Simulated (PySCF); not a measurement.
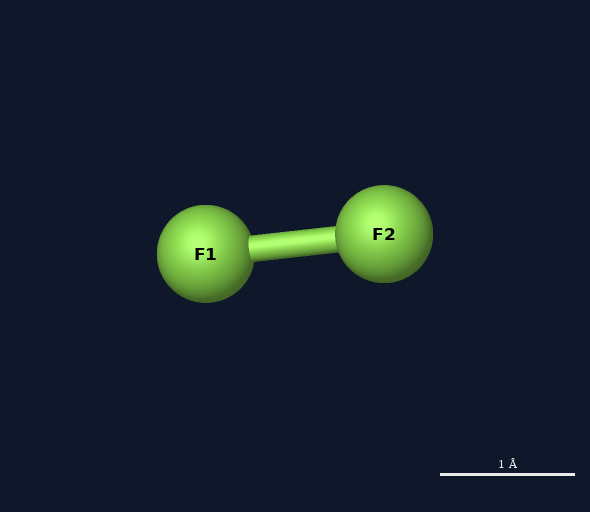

Computed geometry: PBE0-D3(BJ)/def2-SVP optimisation. No frequency run is at hand to confirm it as a minimum.

List the bonds and their lengths.

| bond | length (Å) | order |
| --- | --- | --- |
| F1–F2 | 1.377 | single |

Cost: the PBE0-D3(BJ)/def2-SVP geometry optimisation behind this (2 atoms in its input) took 1.3 s (wall time) on one thread (processor not recorded).
